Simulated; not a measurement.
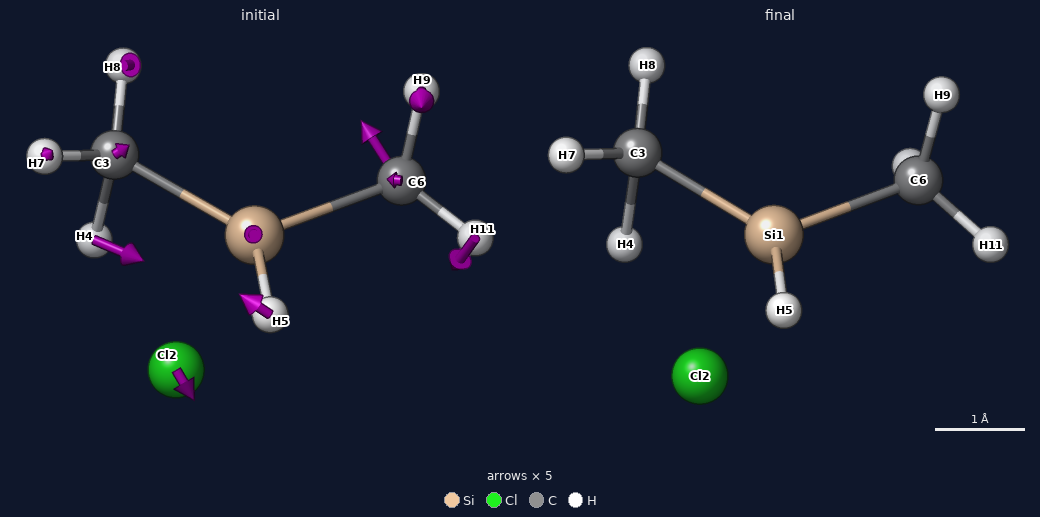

The structure of C2H7ClSi before (left) and after (right) a constrained relaxation, at one scale. The purple arrows give the displacements, 5 times their true length.

Style: ball-and-stick. Shown face on.

The reaction that was planned forms Cl2–H4 and breaks Si1–Cl2, C3–H4 (atoms numbered from 1 in input order).

All numbers below come from RKS PBE0-D4/def2-SVP. Settings: held fixed: the distance between atoms 2 (Cl) and 4 (H), the distance between atoms 1 (Si) and 2 (Cl), the distance between atoms 3 (C) and 4 (H), counting from 1; force threshold 0.08 eV/Å; at most 120 steps.

**What changed between the two?**

An H atom moves most after the best rigid fit: 0.16 Å. By element the largest moves are H 0.16 Å, Cl 0.08 Å, Si 0.05 Å, C 0.04 Å. Among the contacts that change: C–Si 1.861 → 1.823 Å, C–Si 1.896 → 1.859 Å, H–Si 1.461 → 1.486 Å, C–H 1.083 → 1.099 Å. Bond angles that change, for instance: Si–C–H 87.5° → 80.8°, C–Si–H 124.8° → 120.7°, H–C–H 109.8° → 113.0°. The optimiser took 4 steps. The run took roughly 26 core-seconds on a shared host.
